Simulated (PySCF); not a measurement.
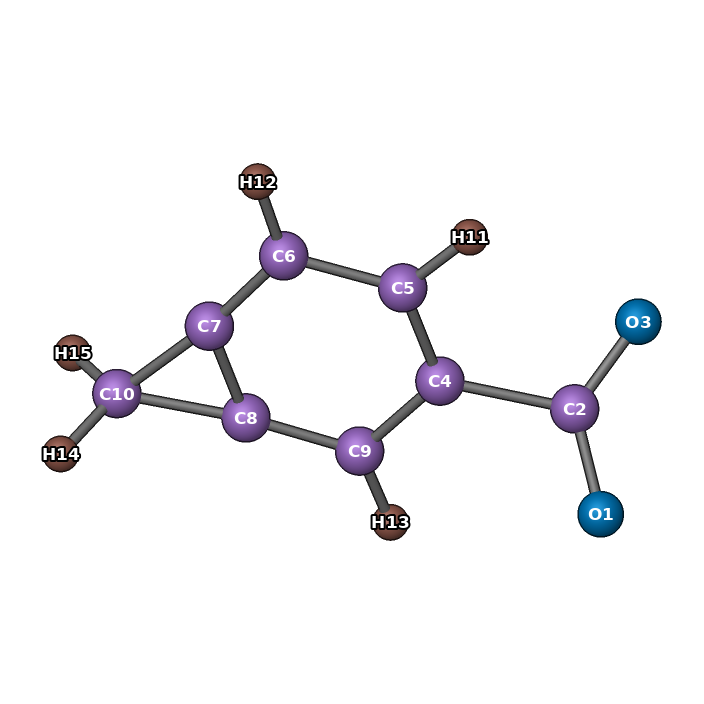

The questions are on isotropic NMR shieldings of the C atoms. Charge −1, singlet. Geometry: an image of a reaction path computed with GFN2-xTB, not a minimum. Method: GIAO PBE0/pcSseg-1 NMR shielding, non-relativistic, gas phase (PySCF 2.14.0).

Which C atom is the most shielded (lowest chemical shift)?

C10 (165.9 ppm).

Which C atom is the least shielded (highest chemical shift)?

C2 (14.5 ppm).

How wide is the range of C shifts?

151.4 ppm.

List the isotropic NMR shieldings of the C atoms.

```tsv
atom	σ (ppm)
C2	14.5
C4	17.8
C5	52.2
C6	72.6
C7	66.7
C8	61.1
C9	68.4
C10	165.9
```

Timing: the PBE0/pcSseg-1 NMR shielding run behind this (15 atoms in its input) took 72 s (wall time) on one thread (processor not recorded).
